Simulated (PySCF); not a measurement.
## C₅H₁₂OSi: NMR shielding calculation

The run: NMR shielding calculation of C₅H₁₂OSi. Method and program: GIAO B3LYP/pcSseg-1 NMR shielding, non-relativistic, IEF-PCM dimethylsulfoxide (PySCF 2.14.0).

The geometry comes from this level: GFN2-xTB. Figures and captions count atoms from 1; the log counts them from 0 in places.

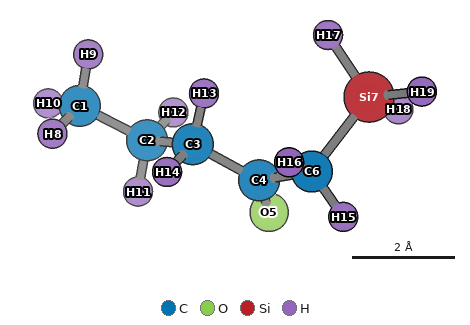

*The input geometry (ball-and-stick view, seen at a tilt; atoms are numbered from 1 in the order of the input).*

Bond lengths as drawn: C–C 1.49 to 1.53 Å, C–H 1.09 Å, C–O 1.21 Å, C–Si 1.92 Å and H–Si 1.46 to 1.47 Å.

Summary:

```csv
quantity,value
outcome,converged
total energy,−562.472105 hartree
HOMO,−6.99 eV
LUMO,−0.62 eV
dipole moment,3.74 D
"isotropic shielding, C",−41.6 to 166.5 ppm
"isotropic shielding, O",−259.7 ppm
"isotropic shielding, Si",400.5 ppm
"isotropic shielding, H",27.8 to 30.9 ppm
hardware,"1 CPU thread, shared host"
wall time,35 s
peak memory,0.95 GiB
```

The input:
```
{"job": {"xc": "B3LYP", "basis": "pcSseg-1", "solvent": "dimethylsulfoxide", "kind": "nmr", "pop": true}, "charge": 0, "multiplicity": 1}
C      2.975775     0.293928     0.223442
C      1.698434    -0.444176     0.599799
C      0.562777    -0.140392    -0.372968
C     -0.706806    -0.898707    -0.043223
O     -0.738706    -1.806486     0.753977
C     -1.924888    -0.408692    -0.750597
Si    -2.825954     0.846087     0.382851
H      3.309898     0.001275    -0.770019
H      2.811697     1.369876     0.226328
H      3.769247     0.067247     0.931150
H      1.877335    -1.520521     0.607514
H      1.388089    -0.158287     1.606755
H      0.339124     0.929253    -0.384226
H      0.859065    -0.421866    -1.388431
H     -2.600739    -1.243565    -0.930737
H     -1.670821     0.057906    -1.700292
H     -1.949448     2.004503     0.581182
H     -3.141443     0.218038     1.660264
H     -4.042442     1.263830    -0.315611
```

The first line tells a small driver script what to run in PySCF; the rest is the geometry in Å.

Launch command:
```bash
OMP_NUM_THREADS=1 python <driver script> task.json out
```

Output:
```
coarse grid: 15584 points
cycle   1  E = -562.2556595583  dE =  5.737e-01  |g| = 8.733e-01  |ddm| = 3.759e+00
cycle   2  E = -561.9078326467  dE =  3.478e-01  |g| = 1.602e+00  |ddm| = 2.226e+00
cycle   3  E = -562.3971099915  dE = -4.893e-01  |g| = 2.218e-01  |ddm| = 1.697e+00
cycle   4  E = -562.4078735493  dE = -1.076e-02  |g| = 5.376e-02  |ddm| = 2.079e-01
cycle   5  E = -562.4085570129  dE = -6.835e-04  |g| = 8.939e-03  |ddm| = 4.442e-02
cycle   6  E = -562.4085727759  dE = -1.576e-05  |g| = 3.531e-03  |ddm| = 9.330e-03
cycle   7  E = -562.4085755641  dE = -2.788e-06  |g| = 5.822e-04  |ddm| = 3.445e-03
final grid: 143640 points
cycle   8  E = -562.4720904256  dE = -3.551e-05  |g| = 7.944e-03  |ddm| = 2.443e-02
cycle   9  E = -562.4720700830  dE =  2.034e-05  |g| = 1.284e-02  |ddm| = 1.552e-02
cycle  10  E = -562.4721040955  dE = -3.401e-05  |g| = 2.301e-03  |ddm| = 1.051e-02
cycle  11  E = -562.4721050830  dE = -9.875e-07  |g| = 1.551e-04  |ddm| = 1.698e-03
cycle  12  E = -562.4721050877  dE = -4.677e-09  |g| = 7.262e-05  |ddm| = 2.107e-04
cycle  13  E = -562.4721050889  dE = -1.157e-09  |g| = 1.555e-05  |ddm| = 7.541e-05
cycle  14  E = -562.4721050889  dE = -5.900e-11  |g| = 3.554e-06  |ddm| = 1.663e-05
```

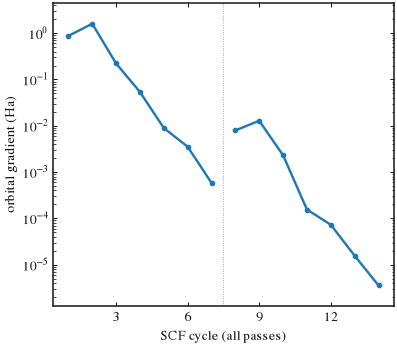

*Convergence of the self-consistent field: orbital gradient against the SCF cycle. The dotted line marks the change from a coarse to the final integration grid.*

The first 7 cycles use a coarse grid, the final grid takes over at cycle 8, and the field converges after 14 cycles in all.

```
converged SCF energy = -562.4721050889

GIAO shielding tensors (ppm)
atom      isotropic    diamagn.    paramagn.     s11        s22        s33       span
  0 C      166.494     244.681     -78.187    156.461    159.643    183.379     26.919
  1 C      159.251     246.775     -87.524    152.978    160.087    164.690     11.712
  2 C      131.781     256.515    -124.734    105.964    116.289    173.091     67.127
  3 C      -41.587     251.830    -293.417   -114.524   -105.967     95.731    210.255
  4 O     -259.678     406.140    -665.818   -783.090   -359.341    363.397   1146.487
  5 C      148.665     256.019    -107.354    122.185    134.163    189.646     67.461
  6 Si     400.462     878.977    -478.515    361.471    394.104    445.811     84.340
  7 H       30.917      29.138       1.778     27.037     28.962     36.751      9.714
  8 H       30.868      30.050       0.818     26.674     29.422     36.509      9.835
  9 H       30.539      27.096       3.443     25.924     28.058     37.634     11.711
 10 H       30.167      32.260      -2.093     25.096     30.254     35.152     10.057
 11 H       30.585      33.121      -2.536     26.189     30.402     35.163      8.974
 12 H       28.929      36.032      -7.103     25.173     28.137     33.478      8.305
 13 H       29.356      33.813      -4.458     25.649     30.075     32.344      6.695
 14 H       29.648      29.886      -0.237     26.544     27.585     34.817      8.273
 15 H       29.078      32.370      -3.292     25.651     29.771     31.814      6.162
 16 H       27.860      29.861      -2.001     24.438     27.434     31.709      7.272
 17 H       28.128      29.201      -1.073     24.818     26.690     32.876      8.058
 18 H       27.823      28.081      -0.258     24.991     25.311     33.168      8.177
```

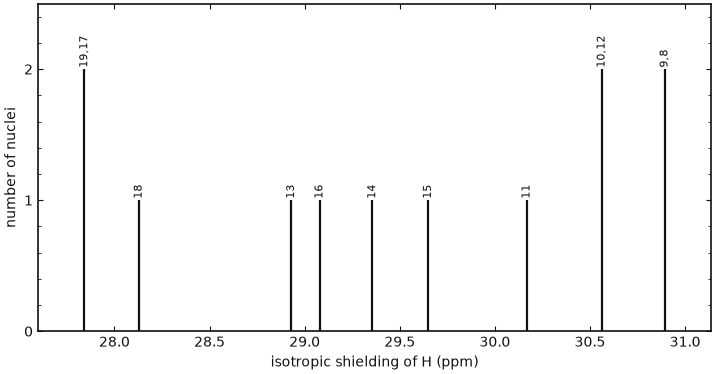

*Isotropic shieldings of the hydrogen nuclei in this fixed geometry, labelled by atom number; shielding grows to the right, so chemical shift grows to the left.*

The least shielded is H19 (27.8 ppm), the most shielded H8 (30.9 ppm).

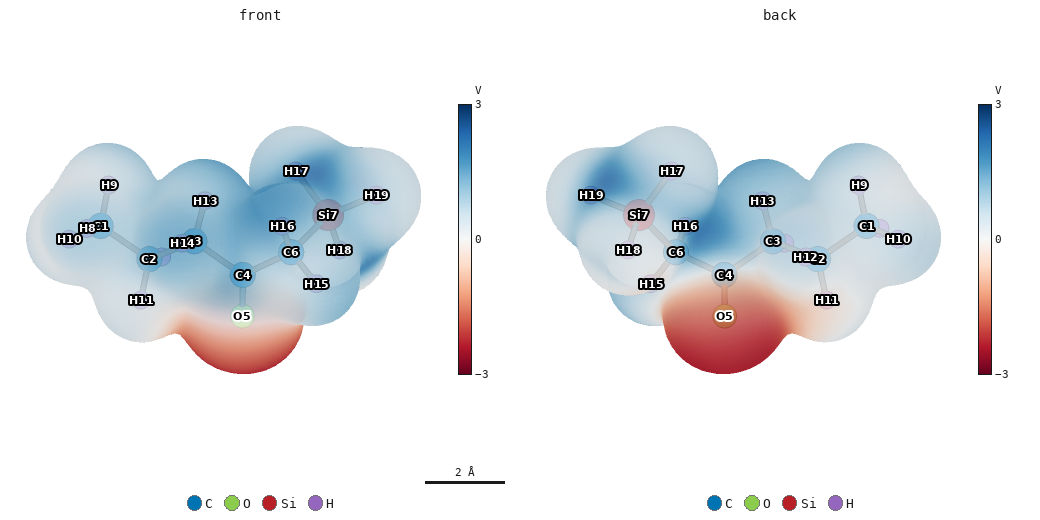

*The electrostatic potential painted on the density surface at 0.004 e/bohr³, seen at a tilt and from behind; red is negative and blue positive.*

A positive charge is drawn to the negative regions and a negative charge to the positive ones.

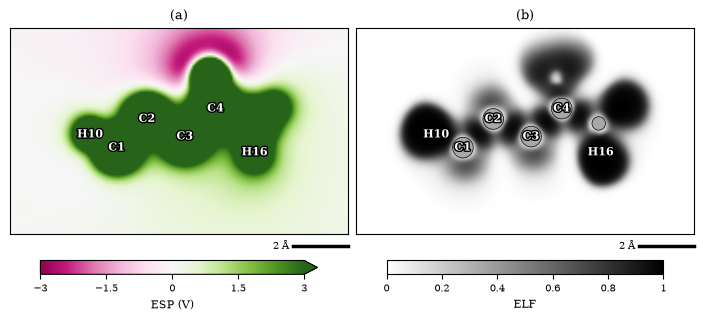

*(a) electrostatic potential; (b) electron localisation function on the plane of atoms C2, C1 and H10. Grey discs, where drawn, cover atomic cores.*

The section cuts through C and H sites. C–C (1.52 Å): the ELF peaks at about 0.95 between the atoms (a shared electron pair). C–H (1.09 Å): the ELF climbs to about 1 towards the hydrogen, as it does in any bond to H; a covalent bond by its length.

Hardware used: one thread of Arm Neoverse V1. The machine was shared with other jobs.
